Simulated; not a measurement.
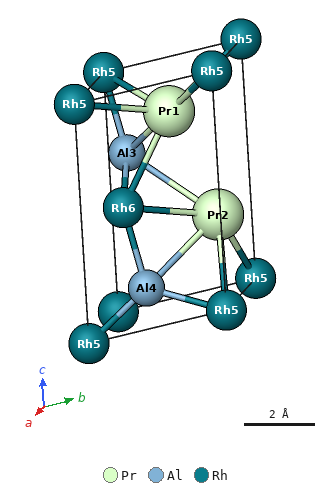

*The structure as given in the input (ball-and-stick view of the cell of the calculation, seen slightly off an axis; atoms are numbered from 1 in the order of the input).*

Near neighbours in the crystal (not all of them lie inside the picture): Pr has 6 Al at 3.16 to 3.21 Å and 6 Rh at 3.19 Å; Al has 6 Pr at 3.16 to 3.21 Å and 3 Rh at 2.40 to 2.43 Å; Rh has 3 Al at 2.40 to 2.43 Å and 6 Pr at 3.19 Å.

**Run report: PrAlRh, single-point calculation (part 1 of 3)**

The run: single-point calculation of PrAlRh (I4₁md, 6 atoms in the cell). Method and program: DFT with PBE, PAW plane waves, Ueff = 4.52 eV on Pr f.

The structure is a generated one, with these elements put on the sites of a known structure type; it need not be a known phase. The run did not end well. Figures and captions count atoms from 1; the log counts them from 0 in places.

The program's output:
```
Warning: checkpoint.read: basis.xc_grid differs: saved 1, current 2 (points along each axis for each point of the dense box; where the key is left out runs that use forces, runs that use the stress, dielectric runs by a finite field, finite-displacement phonons, runs of phonons.displacement_patterns under a GGA or a meta-GGA, phonons by method: dfpt, dielectric runs by the response, runs on support functions, runs on PAW files under a meta-GGA or a hybrid on one, runs at kind: all_electron or under a hybrid on a GGA, runs under a text's formulas of a gradient, and runs on PAW files that evaluate rPW86 or Becke's exchange or LYP's correlation can take a finer level, which can go by the root key accuracy; a number is taken as typed: the saved number, typed, holds this deck to the state's level, where the deck is accepted there); the SCF iterates at this deck's level from the saved density; a trajectory continued from that state goes on on another energy surface; basis.xc_grid: 1, typed and accepted, keeps it on the saved one
Pr: projections on atomic orbitals take those of the free atom [Kr 4d10] 4f3 5s2 5p6 5d0 6s2, of charge +0.00 (hamiltonian.pseudopotentials.projection_atoms); the dataset's partial waves leave at most 1.4e-3 of an orbital's norm unspanned inside its sphere
Al: projections on atomic orbitals take those of the free atom [Ne] 3s2 3p1, of charge +0.00 (hamiltonian.pseudopotentials.projection_atoms); the dataset's partial waves leave at most 3.3e-8 of an orbital's norm unspanned inside its sphere
Rh: projections on atomic orbitals take those of the free atom [Ar 3d10] 4s2 4p6 4d8 5s1, of charge +0.00 (hamiltonian.pseudopotentials.projection_atoms); the dataset's partial waves leave at most 8.9e-6 of an orbital's norm unspanned inside its sphere
band count auto-derived: 50, from the close of a first SCF at 44 (N_el = 66.0; filled up to band 33; 44 by the electrons, moments and atoms)
Engine: dft, x86_64-unknown-linux-gnu
Pseudopotentials: kind: paw
Pseudopotential: Pr, paw, valence charge 13, recommended cutoff 420 eV (normal), Pr.paw
Pseudopotential: Al, paw, valence charge 3, recommended cutoff 420 eV (normal), Al.paw
Pseudopotential: Rh, paw, valence charge 17, recommended cutoff 420 eV (normal), Rh.paw
Functional definition: PBE
  parameter kappa = 0.804
  parameter beta = 0.06672455060314922
  exchange = pbe_x(kappa = kappa, mu = beta*pi^2/3)
  correlation = pbe_c(beta = beta)
Crystal: 6 atoms, lattice volume = 126.000 Å³
Basis set: ecut = 420 eV, 2437 PW (Γ), exchange–correlation on 60×60×108 points (8 copies of the dense FFT grid, shifted against one another)
Bands: 44, of which v1, the nominal top of the filled ones, is band 33 counted from 1 (32 counted from 0)
Symmetry: 1 space group operations
k-points: 112 of 216 (time reversal used)
Non-local potential: Pr, projectors of the file, l = 0: 3, l = 1: 2, l = 2: 2, l = 3: 3
Non-local potential: Al, projectors of the file, l = 0: 2, l = 1: 2, l = 2: 1
Non-local potential: Rh, projectors of the file, l = 0: 3, l = 1: 2, l = 2: 2, l = 3: 1
PAW form: soft (Blöchl's): semilocal exchange-correlation on the pseudo side does not see the compensation charge
PAW one-centre angular grid: Pr, 590 points (default); XC on 64 Gauss nodes
PAW one-centre angular grid: Al, 110 points (default); XC on 64 Gauss nodes
PAW one-centre angular grid: Rh, 590 points (default); XC on 64 Gauss nodes
Initial density: read from a saved state, or passed on in memory by an earlier SCF of this step, an earlier step, the calling program or the single point that the run made first
Starting moments: Σ|m| = 6 μB on 4 of 6 sites; this step starts from the density that it was given
Initial wavefunctions: pseudopotential atomic-orbital guess
Functional: x = pbe(κ = 0.804, μ = 0.2195149727645171), c = pbe(β = 0.06672455060314922)
iter 1 solved again at ethr=1.16e-5 eV; its pass at ethr=3.10e-3 eV (dr2=7.65e-3 eV) is discarded
```

Timing: the run behind this (6 atoms in its input) was stopped at its time limit after 37 min of wall time on one thread (processor not recorded). The program was a development build.
